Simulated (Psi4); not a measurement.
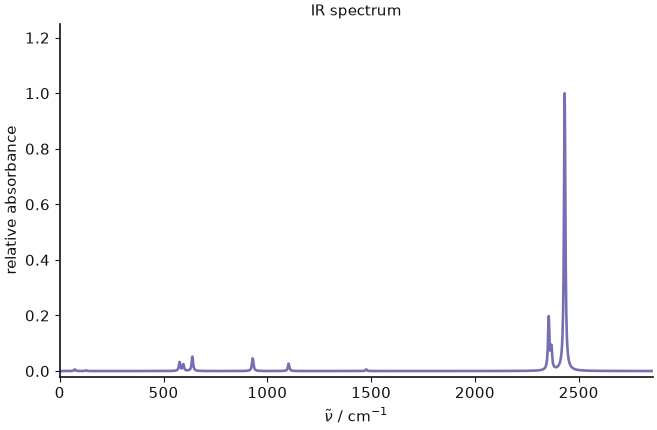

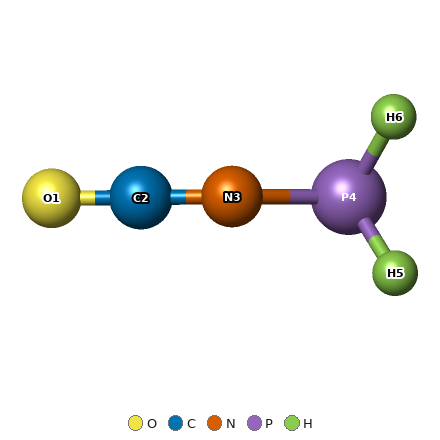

Infrared spectrum of CH₂NOP, SMILES O=C=NP. Unscaled harmonic wavenumbers and double-harmonic intensities, r2SCAN/def2-SVP with Psi4 1.11, at a geometry relaxed at this level, isolated molecule. Lorentzian lines of 8 cm⁻¹ full width. Close modes add up in the curve.

Which lines are the most intense?

Answer. 2432.4 cm⁻¹ (1111.8 km/mol), 2355.6 cm⁻¹ (209.5 km/mol) and 2368.3 cm⁻¹ (84.1 km/mol).

List the modes.

Answer.
```
  cm⁻¹  km/mol
  72.3     6.5
 126.0     2.8
 577.5    35.9
 595.5    26.0
 639.0    57.6
 929.1    42.6
 931.7    11.6
1102.6    30.0
1476.2     6.5
2355.6   209.5
2368.3    84.1
2432.4  1111.8
```

Known limits of this run: double-zeta basis.

Run time: the Psi4 run behind this (6 atoms in its input) took 2.8 min on one thread of Intel Xeon 6975P-C (Granite Rapids). Command: `psi4 -n 1 calc.in calc.out`. The host was shared with other jobs.
